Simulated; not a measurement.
# MoTeS: electron bands

A single layer of MoTeS with a hexagonal cell, 3.4 Å from its lowest to its highest nuclei, a = 3.327 Å in the plane. The plot shows bands computed with PBE (a plane-wave cutoff of 420 eV and 6 × 6 × 1 k-points). Dots are the computed points. Zero is the top of the valence band.

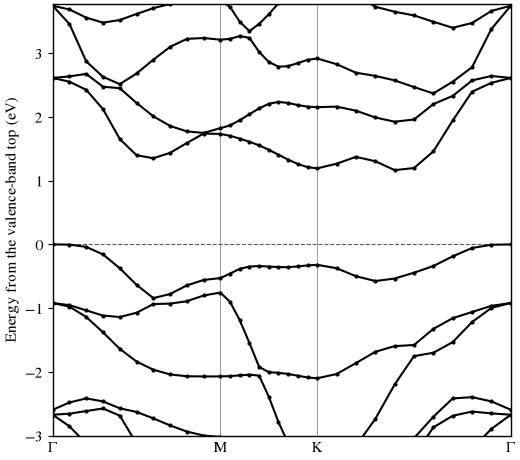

On the lines shown, the highest filled state is at Γ, the lowest empty one between K and Γ (about 40 % of the way from K). That makes an indirect gap of 1.16 eV. Vertical transitions start at 1.51 eV, at K. PBE as a rule gives too small a gap, so the measured one is probably larger. Spin–orbit coupling is left out.

| point | highest filled (eV) | lowest empty (eV) | difference (eV) |
| --- | --- | --- | --- |
| Γ | 0.00 | 2.61 | 2.61 |
| M | −0.53 | 1.73 | 2.26 |
| K | −0.32 | 1.19 | 1.51 |

The run (SCF and bands, PBE, TeMoS, 3 atoms, k-mesh 6×6×1, cutoff 420 eV) took 4.6 s on 4 threads of Arm Neoverse V1, shared host.
